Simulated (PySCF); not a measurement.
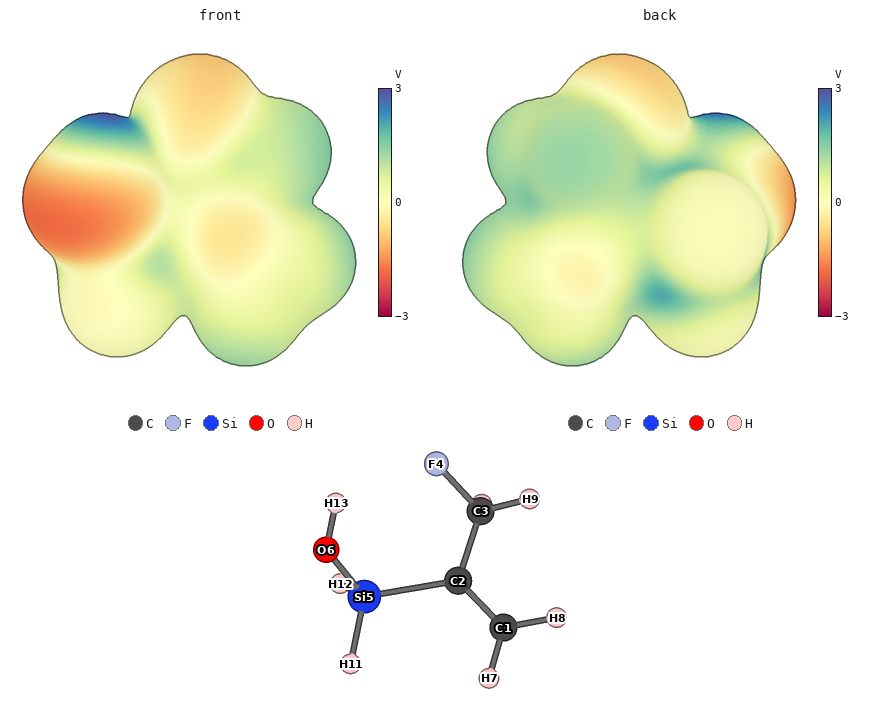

The picture shows: C$_{3}$H$_{7}$FOSi (SMILES C=C(CF)[SiH2]O). The molecular electrostatic potential painted on the density surface at 0.004 e/bohr³, seen from the front and from behind; red is negative and blue positive. The bare structure is drawn below in the same view.

Geometry: GFN2-xTB, NEB image 0 of 0 to 8.

These are results of PBE0/pcSseg-1, SCF density, gas phase, non-relativistic in PySCF, not measurements.

```yaml
atoms:
  - { symbol: C, position_ang: [-0.7466, 1.6054, 0.4624] }
  - { symbol: C, position_ang: [-0.3424, 0.4114, 0.0569] }
  - { symbol: C, position_ang: [-1.3221, -0.7228, 0.0073] }
  - { symbol: F, position_ang: [-0.7114, -1.9291, 0.2977] }
  - { symbol: Si, position_ang: [1.4284, 0.0403, -0.5297] }
  - { symbol: O, position_ang: [2.1233, -1.1200, 0.3611] }
  - { symbol: H, position_ang: [-0.0771, 2.4475, 0.4749] }
  - { symbol: H, position_ang: [-1.7582, 1.7985, 0.7899] }
  - { symbol: H, position_ang: [-2.1402, -0.6080, 0.7257] }
  - { symbol: H, position_ang: [-1.7322, -0.8323, -1.0043] }
  - { symbol: H, position_ang: [2.2830, 1.1924, -0.2920] }
  - { symbol: H, position_ang: [1.3363, -0.3572, -1.9392] }
  - { symbol: H, position_ang: [1.6547, -1.9255, 0.5716] }
```

Where is the surface potential most negative and most positive?

Answer. The most negative region (about −1.8 V) lies over O6, the most positive (about +2.7 V) over H13. O6 is a likely acceptor of a hydrogen bond.

How polar is the molecule by this calculation?

Answer. Its dipole moment is 2.43 D.

Time and hardware: the PBE0/pcSseg-1 NMR shielding run behind this (13 atoms in its input) took 36 s (wall time) on one thread of AMD EPYC 7571, with a peak memory of 0.71 GiB. The host was shared with other jobs.
